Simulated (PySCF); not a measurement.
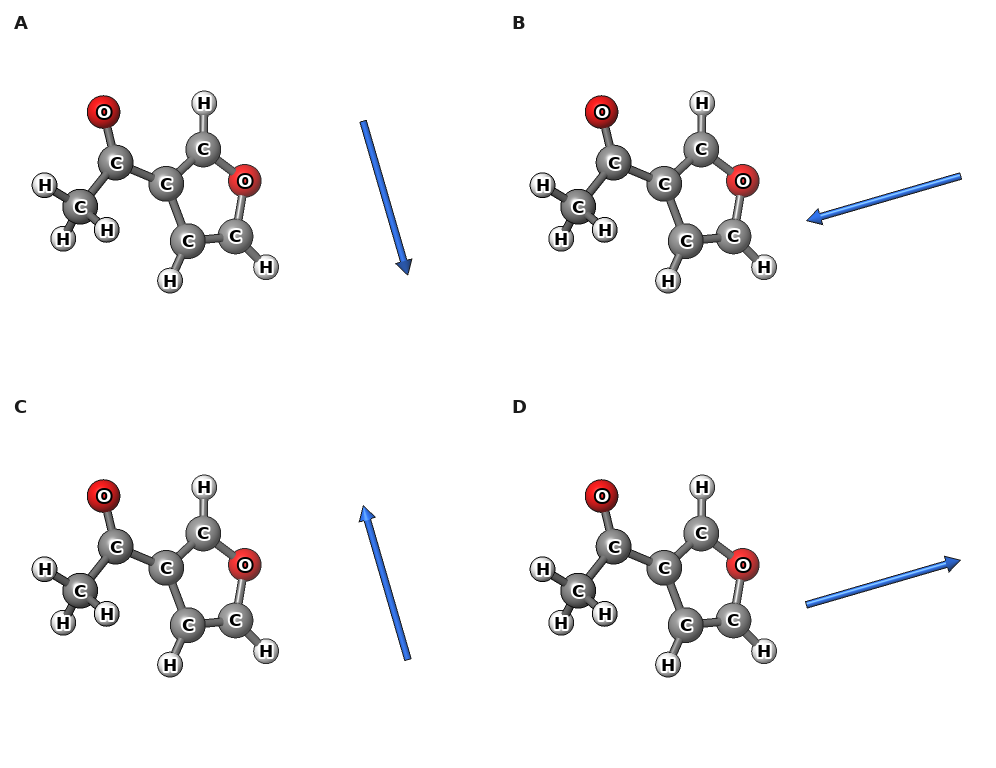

The same molecule four times, each with an arrow. The geometry was computed by an optimisation with PBE0-D3(BJ)/def2-SVP. No frequency run is at hand to confirm it as a minimum. Properties computed with PBE0/pcSseg-1, gas phase (PySCF 2.14.0).

### Which arrow points along the dipole moment, from the negative to the positive end?

A. The dipole moment is 3.17 D.

The PBE0/pcSseg-1 NMR shielding run behind this (14 atoms in its input) took 20 s of wall time on one thread (processor not recorded).
